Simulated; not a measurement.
## Zn: geometry relaxation (part 1 of 2)

System: Zn (Fm-3m, 1 atom in the cell).
Method: DFT, PBE, PAW with the program's earlier generated frozen-core files (soft_1), scalar-relativistic, PAW set soft_1, no spin polarisation.

The structure was built on a prototype by a generator; it need not be a known phase. It belongs to a series of runs on one base structure; here: cell and atoms relaxed from a first guess. Figures and captions count atoms from 1; the log counts them from 0 in places.

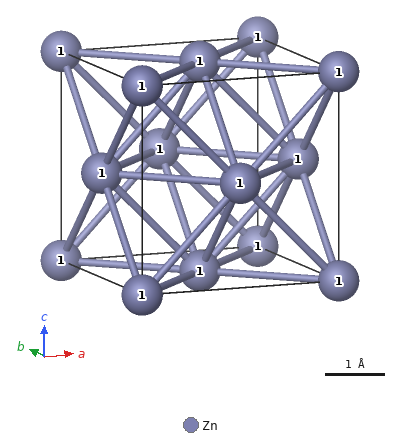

The starting structure (ball-and-stick view of the cell 4 times as large as that of the calculation, set on its symmetry axes, seen slightly off an axis; atoms are numbered from 1 in the order of the input). An atom can appear more than once, as a periodic image. Near neighbours in the periodic cell (some may lie outside the picture): Zn has 12 Zn at 2.59 Å.

### Input file
```yaml
crystal:
  lattice:
    - [0.0, 1.8286937919, 1.8286937919]
    - [1.8286937919, 0.0, 1.8286937919]
    - [1.8286937919, 1.8286937919, 0.0]
  atoms:
    - { symbol: Zn, position: [0.0, 0.0, 0.0] }
kpoints:
  mp_grid: { grid: [15, 15, 15] }
scf:
  occupations: { method: fermi_dirac, width: 0.05 }
hamiltonian:
  xc: pbe
  pseudopotentials: { kind: paw, paw: { folder: soft_1 } }
output:
  forces: true
  stress: true
  write_density: true
  write_potential: true
  elf: true
  volumetric_format: npy
relax:
  f_tol: 0.005
  max_steps: 80
  cell: {}
```

Launch command:
```bash
dft run input.yaml --threads 1 --pin off --max-ram 2048MiB --backend cpu --events-out ev --progress --plain --runs-dir out
```

### What the program printed
```
Engine: dft, aarch64-unknown-linux-gnu
Pseudopotentials: kind: paw
Pseudopotential: Zn, paw, valence charge 12, recommended cutoff 420 eV (normal), [file]
Functional definition: PBE
  parameter kappa = 0.804
  parameter beta = 0.06672455060314922
  exchange = pbe_x(kappa = kappa, mu = beta*pi^2/3)
  correlation = pbe_c(beta = beta)
Crystal: 1 atoms, lattice volume = 12.231 Å³
Basis set: ecut = 420 eV, 259 PW (Γ), exchange–correlation on 36×36×36 points (8 copies of the dense FFT grid, shifted against one another)
Bands: 10, of which v1, the nominal top of the filled ones, is band 6 counted from 1 (5 counted from 0)
Symmetry: 48 space group operations
Space group: Fm-3m (ITA 225), of the structure as read, at distance tolerance 2.3e-5 Å
k-points: 120 of 3375
Non-local potential: Zn, projectors of the file, l = 0: 2, l = 1: 2, l = 2: 3, l = 3: 1
PAW form: soft (Blöchl's): semilocal exchange-correlation on the pseudo side does not see the compensation charge
PAW one-centre angular grid: Zn, 590 points (default); XC on 64 Gauss nodes
Initial density: superposition of atomic densities (chi_scale 0.1, normalization cell)
Initial wavefunctions: pseudopotential atomic-orbital guess
Functional: x = pbe(κ = 0.804, μ = 0.2195149727645171), c = pbe(β = 0.06672455060314922)
SCF iter   1: F=—  HF=-3318.982588 eV  |F-HF|=—  |Δ(HF+E_count)|=         —  Δρ=7.90e-2  dr2=5.54e-1  ethr=3.10e-3  ⟨swp⟩=5.8  Hψ=9101  notcnv=0
preconditioner: auto → none  [metal: Δε(μ)=0.111 eV  Ē_g=18.385 eV  σ=0.050 eV  W_gap=0.48  n_scr=0 (ndim 8)  ℏωp=36.8 eV  f_vac=0.000  D(μ)=0.28/eV (n_scr^D=0)]
SCF iter   2: F=—  HF=-3318.881908 eV  |F-HF|=—  |Δ(HF+E_count)|=   1.01e-1  Δρ=5.31e-2  dr2=1.22e-1  ethr=3.10e-3  ⟨swp⟩=2.3  Hψ=3292  notcnv=0  defer=1
SCF iter   3: F=—  HF=-3318.819519 eV  |F-HF|=—  |Δ(HF+E_count)|=   6.24e-2  Δρ=1.17e-2  dr2=9.06e-3  ethr=1.01e-3  ⟨swp⟩=2.6  Hψ=3200  notcnv=0  defer=1
SCF iter   4: F=—  HF=-3318.818888 eV  |F-HF|=—  |Δ(HF+E_count)|=   6.31e-4  Δρ=3.13e-3  dr2=3.40e-4  ethr=7.55e-5  ⟨swp⟩=2.5  Hψ=2488  notcnv=0  defer=1
SCF iter   5: F=—  HF=-3318.819127 eV  |F-HF|=—  |Δ(HF+E_count)|=   2.39e-4  Δρ=9.58e-4  dr2=5.46e-5  ethr=2.83e-6  ⟨swp⟩=2.6  Hψ=1921  notcnv=0  defer=1
SCF iter   6: F=—  HF=-3318.819109 eV  |F-HF|=—  |Δ(HF+E_count)|=   1.77e-5  Δρ=2.61e-5  dr2=3.68e-8  ethr=8.33e-10  ⟨swp⟩=7.6  Hψ=8094  notcnv=0
SCF iter   7: F=-3318.819109 eV  HF=-3318.819109 eV  |F-HF|=3.87e-11  |Δ(HF+E_count)|=   1.16e-8  Δρ=8.11e-7  dr2=4.21e-11  ethr=3.07e-10  ⟨swp⟩=5.7  Hψ=6593  notcnv=0
SCF 1 converged in 7 iterations: F = -3318.819109 eV  dr2 = 4.21e-11
  greatest PAW one-centre occupation: 0.981 electrons in one spin orbital (limit 2), on the Zn atom at site 0 (counted from 0), in its partial waves of l = 2
relax step   1: F+E_penalty+E_count = -3318.81910933 eV  Δ(F+E_penalty+E_count) = +0.000e0 eV  max|allowed force component| = 0.000e0 eV/Å  Δτ_max = 0.0000 Å  P = +25.856 GPa  Ω = 12.231 Å³  (7 SCF iters, dr2 threshold 1.00e-7 eV, accepted)
Crystal: 1 atoms, lattice volume = 13.529 Å³
Initial density: handed on by an earlier stage of this run
Initial wavefunctions: those handed on with the density
iter 1 solved again at ethr=1.12e-4 eV; its pass at ethr=3.10e-3 eV (dr2=1.35e-2 eV) is discarded
SCF iter   1: F=—  HF=-3318.964215 eV  |F-HF|=—  |Δ(HF+E_count)|=         —  Δρ=1.24e-2  dr2=1.43e-2  ethr=1.12e-4  ⟨swp⟩=1.0  Hψ=11804  notcnv=0
preconditioner: auto → none  [metal: Δε(μ)=0.033 eV  Ē_g=18.284 eV  σ=0.050 eV  W_gap=0.16  n_scr=0 (ndim 8)  ℏωp=35.0 eV  f_vac=0.000  D(μ)=0.37/eV (n_scr^D=0)]
SCF iter   2: F=—  HF=-3318.961414 eV  |F-HF|=—  |Δ(HF+E_count)|=   2.80e-3  Δρ=8.38e-3  dr2=3.64e-3  ethr=1.12e-4  ⟨swp⟩=2.0  Hψ=2386  notcnv=0
SCF iter   3: F=—  HF=-3318.959702 eV  |F-HF|=—  |Δ(HF+E_count)|=   1.71e-3  Δρ=1.48e-3  dr2=1.73e-4  ethr=3.04e-5  ⟨swp⟩=2.1  Hψ=3104  notcnv=0
SCF iter   4: F=—  HF=-3318.959759 eV  |F-HF|=—  |Δ(HF+E_count)|=   5.70e-5  Δρ=6.13e-4  dr2=1.95e-5  ethr=1.44e-6  ⟨swp⟩=2.0  Hψ=1946  notcnv=0
SCF iter   5: F=—  HF=-3318.959765 eV  |F-HF|=—  |Δ(HF+E_count)|=   6.02e-6  Δρ=2.72e-5  dr2=8.64e-8  ethr=8.33e-10  ⟨swp⟩=7.4  Hψ=8013  notcnv=0
SCF iter   6: F=-3318.959765 eV  HF=-3318.959765 eV  |F-HF|=5.62e-10  |Δ(HF+E_count)|=   5.05e-8  Δρ=2.61e-6  dr2=7.19e-10  ethr=7.20e-10  ⟨swp⟩=6.2  Hψ=6559  notcnv=0
SCF 2 converged in 6 iterations: F = -3318.959765 eV  dr2 = 7.19e-10
relax step   2: F+E_penalty+E_count = -3318.95976479 eV  Δ(F+E_penalty+E_count) = -1.407e-1 eV  max|allowed force component| = 0.000e0 eV/Å  Δτ_max = 0.0000 Å  P = +10.603 GPa  Ω = 13.529 Å³  energy of the carried Pulay correction = -1.414e-3 eV  (6 SCF iters, dr2 threshold 1.00e-7 eV, accepted)
Crystal: 1 atoms, lattice volume = 14.605 Å³
Basis set: ecut = 420 eV, 283 PW (Γ), exchange–correlation on 36×36×36 points (8 copies of the dense FFT grid, shifted against one another)
iter 1 solved again at ethr=5.71e-5 eV; its pass at ethr=3.10e-3 eV (dr2=6.85e-3 eV) is discarded
SCF iter   1: F=—  HF=-3319.004608 eV  |F-HF|=—  |Δ(HF+E_count)|=         —  Δρ=8.67e-3  dr2=7.50e-3  ethr=5.71e-5  ⟨swp⟩=1.7  Hψ=12205  notcnv=0
preconditioner: auto → none  [metal: Δε(μ)=0.108 eV  Ē_g=17.501 eV  σ=0.050 eV  W_gap=0.48  n_scr=0 (ndim 8)  ℏωp=33.7 eV  f_vac=0.000  D(μ)=0.29/eV (n_scr^D=0)]
SCF iter   2: F=—  HF=-3319.003078 eV  |F-HF|=—  |Δ(HF+E_count)|=   1.53e-3  Δρ=5.56e-3  dr2=1.76e-3  ethr=5.71e-5  ⟨swp⟩=2.0  Hψ=2383  notcnv=0
SCF iter   3: F=—  HF=-3319.002213 eV  |F-HF|=—  |Δ(HF+E_count)|=   8.66e-4  Δρ=9.17e-4  dr2=8.66e-5  ethr=1.47e-5  ⟨swp⟩=2.0  Hψ=2802  notcnv=0
SCF iter   4: F=—  HF=-3319.002218 eV  |F-HF|=—  |Δ(HF+E_count)|=   4.94e-6  Δρ=3.41e-4  dr2=5.94e-6  ethr=7.21e-7  ⟨swp⟩=2.0  Hψ=1976  notcnv=0
SCF iter   5: F=-3319.002220 eV  HF=-3319.002220 eV  |F-HF|=3.74e-9  |Δ(HF+E_count)|=   2.49e-6  Δρ=6.82e-6  dr2=2.21e-9  ethr=8.33e-10  ⟨swp⟩=7.3  Hψ=7907  notcnv=0
SCF 3 converged in 5 iterations: F = -3319.002220 eV  dr2 = 2.21e-9
relax step   3: F+E_penalty+E_count = -3319.00222003 eV  Δ(F+E_penalty+E_count) = -4.246e-2 eV  max|allowed force component| = 0.000e0 eV/Å  Δτ_max = 0.0000 Å  P = +2.871 GPa  Ω = 14.605 Å³  energy of the carried Pulay correction = -2.424e-3 eV  (5 SCF iters, dr2 threshold 1.00e-7 eV, accepted)
Crystal: 1 atoms, lattice volume = 15.049 Å³
iter 1 solved again at ethr=8.03e-6 eV; its pass at ethr=3.10e-3 eV (dr2=9.64e-4 eV) is discarded
SCF iter   1: F=—  HF=-3319.006707 eV  |F-HF|=—  |Δ(HF+E_count)|=         —  Δρ=3.17e-3  dr2=1.02e-3  ethr=8.03e-6  ⟨swp⟩=2.3  Hψ=12080  notcnv=0
preconditioner: auto → none  [insulator: Δε(μ)=0.132 eV  Ē_g=17.154 eV  σ=0.050 eV  W_gap=0.56  n_scr=0 (ndim 8)  ℏωp=33.2 eV  f_vac=0.000  D(μ)=0.27/eV (n_scr^D=0)  ε∞_Penn≈4.7]
SCF iter   2: F=—  HF=-3319.006496 eV  |F-HF|=—  |Δ(HF+E_count)|=   2.11e-4  Δρ=1.90e-3  dr2=2.12e-4  ethr=8.03e-6  ⟨swp⟩=2.0  Hψ=2066  notcnv=0
SCF iter   3: F=—  HF=-3319.006385 eV  |F-HF|=—  |Δ(HF+E_count)|=   1.12e-4  Δρ=3.09e-4  dr2=1.18e-5  ethr=1.77e-6  ⟨swp⟩=2.0  Hψ=1826  notcnv=0
SCF iter   4: F=—  HF=-3319.006388 eV  |F-HF|=—  |Δ(HF+E_count)|=   2.85e-6  Δρ=9.43e-5  dr2=4.23e-7  ethr=9.87e-8  ⟨swp⟩=2.3  Hψ=1901  notcnv=0
SCF iter   5: F=-3319.006388 eV  HF=-3319.006388 eV  |F-HF|=1.10e-8  |Δ(HF+E_count)|=   3.40e-7  Δρ=1.61e-5  dr2=2.19e-8  ethr=8.33e-10  ⟨swp⟩=8.7  Hψ=6898  notcnv=0
SCF 4 converged in 5 iterations: F = -3319.006388 eV  dr2 = 2.19e-8
relax step   4: F+E_penalty+E_count = -3319.00638787 eV  Δ(F+E_penalty+E_count) = -4.168e-3 eV  max|allowed force component| = 0.000e0 eV/Å  Δτ_max = 0.0000 Å  P = +0.475 GPa  Ω = 15.049 Å³  energy of the carried Pulay correction = -2.806e-3 eV  (5 SCF iters, dr2 threshold 1.00e-7 eV, accepted)
Crystal: 1 atoms, lattice volume = 15.143 Å³
Basis set: ecut = 420 eV, 307 PW (Γ), exchange–correlation on 36×36×36 points (8 copies of the dense FFT grid, shifted against one another)
iter 1 solved again at ethr=9.27e-7 eV; its pass at ethr=3.10e-3 eV (dr2=1.11e-4 eV) is discarded
SCF iter   1: F=—  HF=-3319.006458 eV  |F-HF|=—  |Δ(HF+E_count)|=         —  Δρ=6.16e-4  dr2=3.91e-5  ethr=9.27e-7  ⟨swp⟩=2.0  Hψ=10996  notcnv=0
preconditioner: auto → none  [insulator: Δε(μ)=0.135 eV  Ē_g=17.066 eV  σ=0.050 eV  W_gap=0.57  n_scr=0 (ndim 8)  ℏωp=33.1 eV  f_vac=0.000  D(μ)=0.26/eV (n_scr^D=0)  ε∞_Penn≈4.8]
SCF iter   2: F=—  HF=-3319.006456 eV  |F-HF|=—  |Δ(HF+E_count)|=   2.29e-6  Δρ=3.43e-4  dr2=6.81e-6  ethr=3.26e-7  ⟨swp⟩=2.0  Hψ=1835  notcnv=0
SCF iter   3: F=—  HF=-3319.006452 eV  |F-HF|=—  |Δ(HF+E_count)|=   3.64e-6  Δρ=6.13e-5  dr2=5.09e-7  ethr=5.68e-8  ⟨swp⟩=2.0  Hψ=1842  notcnv=0
SCF iter   4: F=-3319.006452 eV  HF=-3319.006452 eV  |F-HF|=1.79e-9  |Δ(HF+E_count)|=   1.13e-7  Δρ=2.38e-5  dr2=2.77e-8  ethr=8.33e-10  ⟨swp⟩=8.4  Hψ=6872  notcnv=0
SCF 5 converged in 4 iterations: F = -3319.006452 eV  dr2 = 2.77e-8
relax step   5: F+E_penalty+E_count = -3319.00645216 eV  Δ(F+E_penalty+E_count) = -6.428e-5 eV  max|allowed force component| = 0.000e0 eV/Å  Δτ_max = 0.0000 Å  P = +0.013 GPa  Ω = 15.143 Å³  energy of the carried Pulay correction = -2.884e-3 eV  (4 SCF iters, dr2 threshold 1.00e-7 eV, accepted)
Basis set: ecut = 420 eV, 307 PW (Γ), exchange–correlation on 40×40×40 points (8 copies of the dense FFT grid, shifted against one another)
Initial wavefunctions: pseudopotential atomic-orbital guess (no wavefunctions were taken with the density)
iter 1 solved again at ethr=5.52e-7 eV; its pass at ethr=3.10e-3 eV (dr2=6.62e-5 eV) is discarded
SCF iter   1: F=—  HF=-3319.005408 eV  |F-HF|=—  |Δ(HF+E_count)|=         —  Δρ=2.48e-3  dr2=2.75e-5  ethr=5.52e-7  ⟨swp⟩=2.7  Hψ=12056  notcnv=0
preconditioner: auto → none  [insulator: Δε(μ)=0.135 eV  Ē_g=17.058 eV  σ=0.050 eV  W_gap=0.57  n_scr=0 (ndim 8)  ℏωp=33.1 eV  f_vac=0.000  D(μ)=0.27/eV (n_scr^D=0)  ε∞_Penn≈4.8]
SCF iter   2: F=—  HF=-3319.007486 eV  |F-HF|=—  |Δ(HF+E_count)|=   2.08e-3  Δρ=1.32e-3  dr2=2.11e-5  ethr=2.29e-7  ⟨swp⟩=2.0  Hψ=1919  notcnv=0
SCF iter   3: F=—  HF=-3319.008145 eV  |F-HF|=—  |Δ(HF+E_count)|=   6.59e-4  Δρ=5.18e-4  dr2=1.85e-5  ethr=1.76e-7  ⟨swp⟩=2.0  Hψ=1919  notcnv=0
SCF iter   4: F=—  HF=-3319.008152 eV  |F-HF|=—  |Δ(HF+E_count)|=   6.46e-6  Δρ=5.42e-5  dr2=3.98e-8  ethr=1.54e-7  ⟨swp⟩=2.0  Hψ=1814  notcnv=0
SCF iter   5: F=—  HF=-3319.008153 eV  |F-HF|=—  |Δ(HF+E_count)|=   1.03e-6  Δρ=2.99e-6  dr2=1.11e-9  ethr=3.31e-10  ⟨swp⟩=2.0  Hψ=1879  notcnv=0
SCF iter   6: F=-3319.008153 eV  HF=-3319.008153 eV  |F-HF|=2.79e-10  |Δ(HF+E_count)|=  2.50e-11  Δρ=8.69e-7  dr2=9.52e-12  ethr=1.00e-12  ⟨swp⟩=4.5  Hψ=5951  notcnv=0
SCF 6 converged in 6 iterations: F = -3319.008153 eV  dr2 = 9.52e-12
relax step   6: F+E_penalty+E_count = -3319.00815271 eV  Δ(F+E_penalty+E_count) = -1.701e-3 eV  max|allowed force component| = 0.000e0 eV/Å  Δτ_max = 0.0000 Å  P = -0.002 GPa  Ω = 15.143 Å³  stress off target by 1.55e-3 GPa  SCF on the basis re-selected at this cell (its energy is not comparable with the rows above)  (6 SCF iters)
```

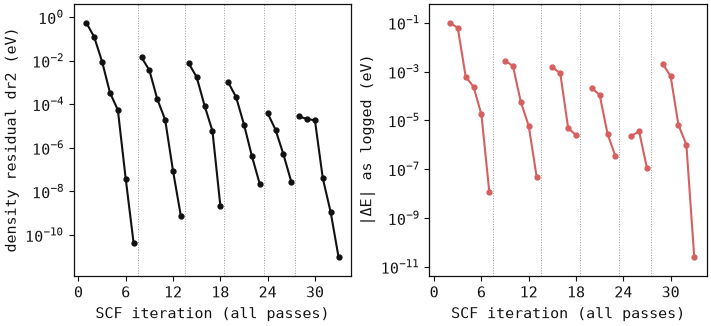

Convergence of the self-consistent field: density residual dr2 and size of the energy change against the SCF iteration. The dotted lines part the SCF passes of the relaxation: geometry steps, rejected trials and re-solves on a re-selected basis. The 6 passes take 4 to 7 iterations each, 33 in all.

Cost: the run behind this took 7.8 s of wall time on one thread of Arm Neoverse V2, with a peak memory of 0.26 GiB. The host was shared, and the program was a development build.
